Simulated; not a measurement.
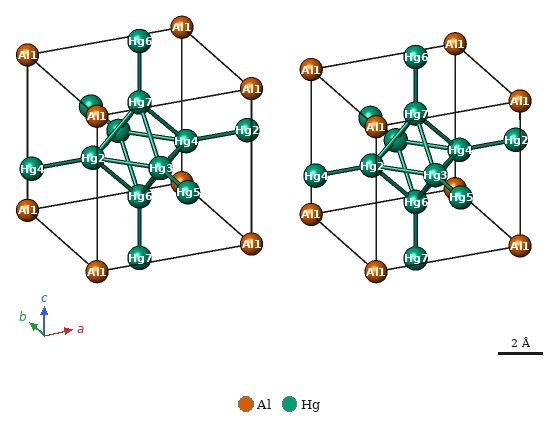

Two geometries of solid AlHg6 (a generated structure, set up in Pm-3m), drawn at one scale. One is the start of a relaxation, the other its converged end. The picture is a ball-and-stick view of the cell of the calculation, seen from a free direction.

Method: DFT PBE, scalar-relativistic, plane waves, PAW. Set-up: plane-wave cutoff 420 eV; k-point mesh 6 × 6 × 6; occupations gaussian; smearing width 0.1 eV; no spin polarisation; cell and atoms relaxed; force threshold 0.01 eV/Å; at most 80 steps.

Which geometry has the lower energy?

Answer. The left one is the relaxed one. The energy falls by 83.0 meV per cell of the calculation in 6 accepted moves (8 points after the start). The largest force component goes from 0.01 to 0.0054 eV/Å. Pressure: 0.35 GPa at the start and 0.02 GPa at the end. The line search rejected the trial step at point 2 of the run. At 1 point the geometry stayed and the basis and grid were re-selected for the new cell (energy shift of 9.1 meV per cell of the calculation at most each time). The largest moves relative to the cell, 0.020 Å, are those of Hg2, Hg3, Hg4, Hg5, Hg6 and Hg7. Hg2 goes along +a. Al stays in place. The drawn cell changes as follows: a = b = c 7.280 → 7.808 Å (+7.3 %); the volume changes by +23.4 %. Among the contacts that change: Hg2–Hg4 2.844 → 3.089 Å, Hg2–Hg3 3.137 → 3.336 Å. The space group stays Pm-3m (No. 221).

The PBE cell relaxation behind this (7 atoms in its input) took 13 min (wall time) on one thread of Arm Neoverse N1, with a peak memory of 0.86 GiB. Launch command: `dft run input.yaml --threads 1 --pin off --max-ram 2560MiB --backend cpu --events-out ev --progress --plain --runs-dir out`. The host was shared, so the time is rough. The program was a development build.
